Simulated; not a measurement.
# Molecular dynamics, with input and output: C2H7BrClGa (part 1 of 3)

C2H7BrClGa, computed with RKS PBE/def2-SVP.

It belongs to a series of runs on one base structure; here: dynamics from the highest image of the converged band. Figures and captions count atoms from 1; the log counts them from 0 in places.

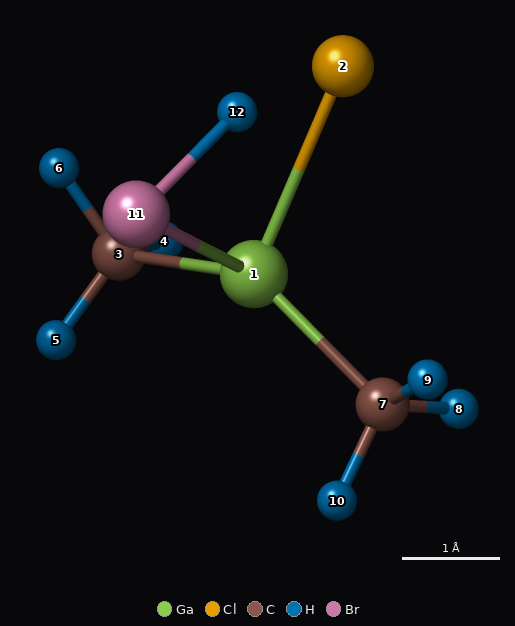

Figure 1. The starting structure (ball-and-stick view, seen at a tilt; atoms are numbered from 1 in the order of the input). Sticks mark near contacts.

### Input file
```yaml
crystal:
  periodic: [false, false, false]
  atoms:
    - { symbol: Ga, position_ang: [0.014496, 0.262472, -0.221911] }
    - { symbol: Cl, position_ang: [0.007185, -0.113907, 2.140675] }
    - { symbol: C, position_ang: [1.839635, -0.048165, -0.885066] }
    - { symbol: H, position_ang: [2.03242, -1.138337, -0.950022] }
    - { symbol: H, position_ang: [1.964588, 0.393601, -1.893694] }
    - { symbol: H, position_ang: [2.579354, 0.403912, -0.197897] }
    - { symbol: C, position_ang: [-1.821745, 0.023366, -0.884144] }
    - { symbol: H, position_ang: [-2.06012, -1.058275, -0.939788] }
    - { symbol: H, position_ang: [-2.542238, 0.511703, -0.20131] }
    - { symbol: H, position_ang: [-1.927921, 0.461426, -1.896527] }
    - { symbol: Br, position_ang: [0.065084, 2.790382, 0.719126] }
    - { symbol: H, position_ang: [0.040464, 1.552921, 1.775859] }
basis:
  gaussian: { orbitals: def2-SVP }
hamiltonian:
  xc: pbe
md:
  timestep: 0.5
  n_steps: 200
  ensemble: nve
  temperature: 100.0
  initial_velocities: maxwell_boltzmann
  seed: 10845
```

Machine: 4 threads of Arm Neoverse V2, 24 GiB of memory available, shared host.

Launch command:
```bash
dft run input.yaml --threads 4 --pin off --max-ram 5120MiB --backend cpu --events-out ev --progress --plain --runs-dir out
```

### Log
```
Engine: dft, aarch64-unknown-linux-gnu
Functional definition: PBE
  parameter kappa = 0.804
  parameter beta = 0.06672455060314922
  exchange = pbe_x(kappa = kappa, mu = beta*pi^2/3)
  correlation = pbe_c(beta = beta)
1617 factors; their error is unknown
mean field evaluation 1: about -137074.8561 eV, gradient 8.1e1 eV
mean field evaluation 2: about -137051.9557 eV, gradient 1.2e2 eV
mean field evaluation 4: about -137089.8791 eV, gradient 5.6e0 eV
mean field evaluation 8: about -137089.8480 eV, gradient 1.9e-1 eV
mean field evaluation 16: about -137089.8481 eV, gradient 3.2e-5 eV
mean field -137089.84806175 eV, -5037.9589934327 hartree, gradient 3.2e-5 eV, S^2 0.000000; 0 other end points of the search recorded, 0 dependent functions left out
the calculation of the forces begins
reference -137089.84810161 eV, -5037.9589948977 hartree; 51, 51 occupied and 94, 94 virtual orbitals, 1617 factors
md step     0: t =     0.00 fs  T =   100.0 K  F+E_penalty+E_count = -137089.84806175 eV  E_kin = 0.129260 eV  conserved = -137089.71880175 eV  (27 SCF iters)
these checks for a lower state are left out or cut short: starts, cluster_reference, orbital_swaps, neighbouring_geometries, increment
1617 factors; their error is unknown
mean field -137089.84437991 eV, -5037.9588581276 hartree, gradient 1.8e-5 eV, S^2 0.000000; 0 other end points of the search recorded, 0 dependent functions left out
the calculation of the forces begins
reference -137089.84441977 eV, -5037.9588595924 hartree; 51, 51 occupied and 94, 94 virtual orbitals, 1617 factors
md step     1: t =     0.50 fs  T =    97.2 K  F+E_penalty+E_count = -137089.84437991 eV  E_kin = 0.125672 eV  conserved = -137089.71870756 eV  (30 SCF iters)
[... from here on the SCF iterations and repeated set-up lines of each step are left out, up to the last step ...]
md step     2: t =     1.00 fs  T =    89.8 K  F+E_penalty+E_count = -137089.83462738 eV  E_kin = 0.116110 eV  conserved = -137089.71851734 eV  (30 SCF iters)
md step     3: t =     1.50 fs  T =    80.0 K  F+E_penalty+E_count = -137089.82170742 eV  E_kin = 0.103414 eV  conserved = -137089.71829386 eV  (30 SCF iters)
md step     4: t =     2.00 fs  T =    70.4 K  F+E_penalty+E_count = -137089.80909484 eV  E_kin = 0.090997 eV  conserved = -137089.71809748 eV  (30 SCF iters)
md step     5: t =     2.50 fs  T =    63.4 K  F+E_penalty+E_count = -137089.79987621 eV  E_kin = 0.081903 eV  conserved = -137089.71797320 eV  (30 SCF iters)
md step     6: t =     3.00 fs  T =    60.4 K  F+E_penalty+E_count = -137089.79601424 eV  E_kin = 0.078067 eV  conserved = -137089.71794677 eV  (30 SCF iters)
md step     7: t =     3.50 fs  T =    61.8 K  F+E_penalty+E_count = -137089.79792862 eV  E_kin = 0.079906 eV  conserved = -137089.71802221 eV  (30 SCF iters)
md step     8: t =     4.00 fs  T =    66.7 K  F+E_penalty+E_count = -137089.80442812 eV  E_kin = 0.086246 eV  conserved = -137089.71818243 eV  (30 SCF iters)
md step     9: t =     4.50 fs  T =    73.2 K  F+E_penalty+E_count = -137089.81299077 eV  E_kin = 0.094600 eV  conserved = -137089.71839057 eV  (30 SCF iters)
md step    10: t =     5.00 fs  T =    78.7 K  F+E_penalty+E_count = -137089.82036839 eV  E_kin = 0.101776 eV  conserved = -137089.71859278 eV  (31 SCF iters)
md step    11: t =     5.50 fs  T =    81.0 K  F+E_penalty+E_count = -137089.82345141 eV  E_kin = 0.104724 eV  conserved = -137089.71872718 eV  (30 SCF iters)
md step    12: t =     6.00 fs  T =    78.5 K  F+E_penalty+E_count = -137089.82024367 eV  E_kin = 0.101504 eV  conserved = -137089.71873966 eV  (30 SCF iters)
md step    13: t =     6.50 fs  T =    71.2 K  F+E_penalty+E_count = -137089.81068437 eV  E_kin = 0.092077 eV  conserved = -137089.71860772 eV  (30 SCF iters)
md step    14: t =     7.00 fs  T =    60.8 K  F+E_penalty+E_count = -137089.79696002 eV  E_kin = 0.078599 eV  conserved = -137089.71836065 eV  (30 SCF iters)
md step    15: t =     7.50 fs  T =    50.2 K  F+E_penalty+E_count = -137089.78300647 eV  E_kin = 0.064924 eV  conserved = -137089.71808272 eV  (30 SCF iters)
md step    16: t =     8.00 fs  T =    42.8 K  F+E_penalty+E_count = -137089.77318292 eV  E_kin = 0.055298 eV  conserved = -137089.71788539 eV  (30 SCF iters)
md step    17: t =     8.50 fs  T =    40.8 K  F+E_penalty+E_count = -137089.77055912 eV  E_kin = 0.052704 eV  conserved = -137089.71785504 eV  (22 SCF iters)
md step    18: t =     9.00 fs  T =    44.6 K  F+E_penalty+E_count = -137089.77560425 eV  E_kin = 0.057598 eV  conserved = -137089.71800614 eV  (29 SCF iters)
md step    19: t =     9.50 fs  T =    52.4 K  F+E_penalty+E_count = -137089.78597081 eV  E_kin = 0.067698 eV  conserved = -137089.71827247 eV  (30 SCF iters)
md step    20: t =    10.00 fs  T =    61.1 K  F+E_penalty+E_count = -137089.79749897 eV  E_kin = 0.078956 eV  conserved = -137089.71854335 eV  (31 SCF iters)
md step    21: t =    10.50 fs  T =    67.4 K  F+E_penalty+E_count = -137089.80590471 eV  E_kin = 0.087185 eV  conserved = -137089.71871952 eV  (30 SCF iters)
md step    22: t =    11.00 fs  T =    69.3 K  F+E_penalty+E_count = -137089.80832578 eV  E_kin = 0.089574 eV  conserved = -137089.71875167 eV  (30 SCF iters)
md step    23: t =    11.50 fs  T =    66.1 K  F+E_penalty+E_count = -137089.80412253 eV  E_kin = 0.085475 eV  conserved = -137089.71864791 eV  (30 SCF iters)
md step    24: t =    12.00 fs  T =    59.1 K  F+E_penalty+E_count = -137089.79479490 eV  E_kin = 0.076338 eV  conserved = -137089.71845677 eV  (30 SCF iters)
md step    25: t =    12.50 fs  T =    50.3 K  F+E_penalty+E_count = -137089.78325561 eV  E_kin = 0.065013 eV  conserved = -137089.71824224 eV  (30 SCF iters)
md step    26: t =    13.00 fs  T =    42.4 K  F+E_penalty+E_count = -137089.77283819 eV  E_kin = 0.054776 eV  conserved = -137089.71806214 eV  (22 SCF iters)
md step    27: t =    13.50 fs  T =    37.5 K  F+E_penalty+E_count = -137089.76636878 eV  E_kin = 0.048411 eV  conserved = -137089.71795803 eV  (22 SCF iters)
md step    28: t =    14.00 fs  T =    36.8 K  F+E_penalty+E_count = -137089.76549220 eV  E_kin = 0.047542 eV  conserved = -137089.71795028 eV  (23 SCF iters)
md step    29: t =    14.50 fs  T =    40.5 K  F+E_penalty+E_count = -137089.77033351 eV  E_kin = 0.052295 eV  conserved = -137089.71803849 eV  (22 SCF iters)
md step    30: t =    15.00 fs  T =    47.4 K  F+E_penalty+E_count = -137089.77950257 eV  E_kin = 0.061300 eV  conserved = -137089.71820259 eV  (30 SCF iters)
md step    31: t =    15.50 fs  T =    55.7 K  F+E_penalty+E_count = -137089.79042267 eV  E_kin = 0.072018 eV  conserved = -137089.71840440 eV  (30 SCF iters)
md step    32: t =    16.00 fs  T =    62.9 K  F+E_penalty+E_count = -137089.79994943 eV  E_kin = 0.081358 eV  conserved = -137089.71859136 eV  (31 SCF iters)
md step    33: t =    16.50 fs  T =    66.9 K  F+E_penalty+E_count = -137089.80521077 eV  E_kin = 0.086504 eV  conserved = -137089.71870650 eV  (30 SCF iters)
md step    34: t =    17.00 fs  T =    66.4 K  F+E_penalty+E_count = -137089.80451404 eV  E_kin = 0.085812 eV  conserved = -137089.71870166 eV  (30 SCF iters)
md step    35: t =    17.50 fs  T =    61.5 K  F+E_penalty+E_count = -137089.79806961 eV  E_kin = 0.079508 eV  conserved = -137089.71856122 eV  (30 SCF iters)
md step    36: t =    18.00 fs  T =    54.1 K  F+E_penalty+E_count = -137089.78818982 eV  E_kin = 0.069870 eV  conserved = -137089.71832026 eV  (30 SCF iters)
md step    37: t =    18.50 fs  T =    46.9 K  F+E_penalty+E_count = -137089.77870372 eV  E_kin = 0.060640 eV  conserved = -137089.71806414 eV  (30 SCF iters)
md step    38: t =    19.00 fs  T =    43.1 K  F+E_penalty+E_count = -137089.77362316 eV  E_kin = 0.055725 eV  conserved = -137089.71789772 eV  (30 SCF iters)
md step    39: t =    19.50 fs  T =    44.6 K  F+E_penalty+E_count = -137089.77553477 eV  E_kin = 0.057639 eV  conserved = -137089.71789534 eV  (29 SCF iters)
md step    40: t =    20.00 fs  T =    51.4 K  F+E_penalty+E_count = -137089.78447406 eV  E_kin = 0.066414 eV  conserved = -137089.71805971 eV  (23 SCF iters)
md step    41: t =    20.50 fs  T =    61.6 K  F+E_penalty+E_count = -137089.79788633 eV  E_kin = 0.079566 eV  conserved = -137089.71832003 eV  (30 SCF iters)
md step    42: t =    21.00 fs  T =    72.1 K  F+E_penalty+E_count = -137089.81170382 eV  E_kin = 0.093134 eV  conserved = -137089.71856984 eV  (30 SCF iters)
md step    43: t =    21.50 fs  T =    79.9 K  F+E_penalty+E_count = -137089.82197211 eV  E_kin = 0.103252 eV  conserved = -137089.71871994 eV  (30 SCF iters)
md step    44: t =    22.00 fs  T =    83.2 K  F+E_penalty+E_count = -137089.82624163 eV  E_kin = 0.107510 eV  conserved = -137089.71873180 eV  (30 SCF iters)
md step    45: t =    22.50 fs  T =    81.7 K  F+E_penalty+E_count = -137089.82419928 eV  E_kin = 0.105578 eV  conserved = -137089.71862107 eV  (30 SCF iters)
md step    46: t =    23.00 fs  T =    76.6 K  F+E_penalty+E_count = -137089.81746530 eV  E_kin = 0.099027 eV  conserved = -137089.71843874 eV  (30 SCF iters)
md step    47: t =    23.50 fs  T =    70.1 K  F+E_penalty+E_count = -137089.80882695 eV  E_kin = 0.090581 eV  conserved = -137089.71824563 eV  (30 SCF iters)
md step    48: t =    24.00 fs  T =    64.4 K  F+E_penalty+E_count = -137089.80129026 eV  E_kin = 0.083197 eV  conserved = -137089.71809312 eV  (30 SCF iters)
md step    49: t =    24.50 fs  T =    61.3 K  F+E_penalty+E_count = -137089.79725371 eV  E_kin = 0.079239 eV  conserved = -137089.71801461 eV  (30 SCF iters)
md step    50: t =    25.00 fs  T =    61.8 K  F+E_penalty+E_count = -137089.79796066 eV  E_kin = 0.079937 eV  conserved = -137089.71802353 eV  (30 SCF iters)
md step    51: t =    25.50 fs  T =    65.9 K  F+E_penalty+E_count = -137089.80327205 eV  E_kin = 0.085156 eV  conserved = -137089.71811557 eV  (30 SCF iters)
md step    52: t =    26.00 fs  T =    72.3 K  F+E_penalty+E_count = -137089.81173644 eV  E_kin = 0.093467 eV  conserved = -137089.71826943 eV  (30 SCF iters)
md step    53: t =    26.50 fs  T =    79.3 K  F+E_penalty+E_count = -137089.82093039 eV  E_kin = 0.102480 eV  conserved = -137089.71845034 eV  (30 SCF iters)
md step    54: t =    27.00 fs  T =    84.7 K  F+E_penalty+E_count = -137089.82803055 eV  E_kin = 0.109419 eV  conserved = -137089.71861147 eV  (30 SCF iters)
md step    55: t =    27.50 fs  T =    86.5 K  F+E_penalty+E_count = -137089.83056465 eV  E_kin = 0.111862 eV  conserved = -137089.71870241 eV  (30 SCF iters)
md step    56: t =    28.00 fs  T =    84.0 K  F+E_penalty+E_count = -137089.82720492 eV  E_kin = 0.108522 eV  conserved = -137089.71868311 eV  (30 SCF iters)
md step    57: t =    28.50 fs  T =    77.2 K  F+E_penalty+E_count = -137089.81836991 eV  E_kin = 0.099826 eV  conserved = -137089.71854372 eV  (30 SCF iters)
md step    58: t =    29.00 fs  T =    68.1 K  F+E_penalty+E_count = -137089.80633601 eV  E_kin = 0.088015 eV  conserved = -137089.71832068 eV  (30 SCF iters)
md step    59: t =    29.50 fs  T =    59.2 K  F+E_penalty+E_count = -137089.79464130 eV  E_kin = 0.076549 eV  conserved = -137089.71809268 eV  (29 SCF iters)
md step    60: t =    30.00 fs  T =    53.3 K  F+E_penalty+E_count = -137089.78685435 eV  E_kin = 0.068903 eV  conserved = -137089.71795167 eV  (30 SCF iters)
md step    61: t =    30.50 fs  T =    52.0 K  F+E_penalty+E_count = -137089.78516296 eV  E_kin = 0.067204 eV  conserved = -137089.71795932 eV  (30 SCF iters)
md step    62: t =    31.00 fs  T =    55.2 K  F+E_penalty+E_count = -137089.78945254 eV  E_kin = 0.071342 eV  conserved = -137089.71811054 eV  (30 SCF iters)
md step    63: t =    31.50 fs  T =    61.2 K  F+E_penalty+E_count = -137089.79737994 eV  E_kin = 0.079043 eV  conserved = -137089.71833722 eV  (30 SCF iters)
md step    64: t =    32.00 fs  T =    67.2 K  F+E_penalty+E_count = -137089.80540627 eV  E_kin = 0.086862 eV  conserved = -137089.71854448 eV  (30 SCF iters)
md step    65: t =    32.50 fs  T =    70.9 K  F+E_penalty+E_count = -137089.81024760 eV  E_kin = 0.091590 eV  conserved = -137089.71865710 eV  (30 SCF iters)
md step    66: t =    33.00 fs  T =    70.7 K  F+E_penalty+E_count = -137089.81004625 eV  E_kin = 0.091398 eV  conserved = -137089.71864834 eV  (30 SCF iters)
md step    67: t =    33.50 fs  T =    66.8 K  F+E_penalty+E_count = -137089.80482143 eV  E_kin = 0.086282 eV  conserved = -137089.71853904 eV  (30 SCF iters)
md step    68: t =    34.00 fs  T =    60.2 K  F+E_penalty+E_count = -137089.79618300 eV  E_kin = 0.077805 eV  conserved = -137089.71837753 eV  (30 SCF iters)
md step    69: t =    34.50 fs  T =    52.9 K  F+E_penalty+E_count = -137089.78659711 eV  E_kin = 0.068381 eV  conserved = -137089.71821628 eV  (30 SCF iters)
md step    70: t =    35.00 fs  T =    46.8 K  F+E_penalty+E_count = -137089.77856495 eV  E_kin = 0.060468 eV  conserved = -137089.71809645 eV  (30 SCF iters)
md step    71: t =    35.50 fs  T =    43.3 K  F+E_penalty+E_count = -137089.77396852 eV  E_kin = 0.055928 eV  conserved = -137089.71804084 eV  (23 SCF iters)
md step    72: t =    36.00 fs  T =    43.0 K  F+E_penalty+E_count = -137089.77368772 eV  E_kin = 0.055632 eV  conserved = -137089.71805607 eV  (23 SCF iters)
md step    73: t =    36.50 fs  T =    45.9 K  F+E_penalty+E_count = -137089.77747656 eV  E_kin = 0.059340 eV  conserved = -137089.71813677 eV  (30 SCF iters)
md step    74: t =    37.00 fs  T =    50.9 K  F+E_penalty+E_count = -137089.78405290 eV  E_kin = 0.065787 eV  conserved = -137089.71826597 eV  (30 SCF iters)
md step    75: t =    37.50 fs  T =    56.4 K  F+E_penalty+E_count = -137089.79138012 eV  E_kin = 0.072964 eV  conserved = -137089.71841581 eV  (30 SCF iters)
md step    76: t =    38.00 fs  T =    60.8 K  F+E_penalty+E_count = -137089.79712848 eV  E_kin = 0.078581 eV  conserved = -137089.71854772 eV  (30 SCF iters)
md step    77: t =    38.50 fs  T =    62.4 K  F+E_penalty+E_count = -137089.79928884 eV  E_kin = 0.080669 eV  conserved = -137089.71861978 eV  (30 SCF iters)
md step    78: t =    39.00 fs  T =    60.5 K  F+E_penalty+E_count = -137089.79682739 eV  E_kin = 0.078228 eV  conserved = -137089.71859915 eV  (30 SCF iters)
md step    79: t =    39.50 fs  T =    55.5 K  F+E_penalty+E_count = -137089.79017618 eV  E_kin = 0.071697 eV  conserved = -137089.71847933 eV  (29 SCF iters)
md step    80: t =    40.00 fs  T =    48.7 K  F+E_penalty+E_count = -137089.78129775 eV  E_kin = 0.063005 eV  conserved = -137089.71829310 eV  (30 SCF iters)
md step    81: t =    40.50 fs  T =    42.6 K  F+E_penalty+E_count = -137089.77314717 eV  E_kin = 0.055038 eV  conserved = -137089.71810900 eV  (30 SCF iters)
md step    82: t =    41.00 fs  T =    39.2 K  F+E_penalty+E_count = -137089.76861030 eV  E_kin = 0.050607 eV  conserved = -137089.71800375 eV  (30 SCF iters)
md step    83: t =    41.50 fs  T =    39.7 K  F+E_penalty+E_count = -137089.76933178 eV  E_kin = 0.051308 eV  conserved = -137089.71802403 eV  (30 SCF iters)
md step    84: t =    42.00 fs  T =    44.0 K  F+E_penalty+E_count = -137089.77500847 eV  E_kin = 0.056849 eV  conserved = -137089.71815990 eV  (30 SCF iters)
md step    85: t =    42.50 fs  T =    50.4 K  F+E_penalty+E_count = -137089.78354227 eV  E_kin = 0.065193 eV  conserved = -137089.71834932 eV  (30 SCF iters)
md step    86: t =    43.00 fs  T =    56.8 K  F+E_penalty+E_count = -137089.79198075 eV  E_kin = 0.073469 eV  conserved = -137089.71851224 eV  (30 SCF iters)
md step    87: t =    43.50 fs  T =    61.2 K  F+E_penalty+E_count = -137089.79774043 eV  E_kin = 0.079149 eV  conserved = -137089.71859095 eV  (30 SCF iters)
md step    88: t =    44.00 fs  T =    62.6 K  F+E_penalty+E_count = -137089.79951005 eV  E_kin = 0.080939 eV  conserved = -137089.71857108 eV  (30 SCF iters)
md step    89: t =    44.50 fs  T =    61.1 K  F+E_penalty+E_count = -137089.79749951 eV  E_kin = 0.079022 eV  conserved = -137089.71847772 eV  (30 SCF iters)
```

The PBE/def2-SVP dynamics run behind this (12 atoms in its input) took 5.9 min on 4 threads of Arm Neoverse V2. The machine was shared with other jobs. The program was a development build.
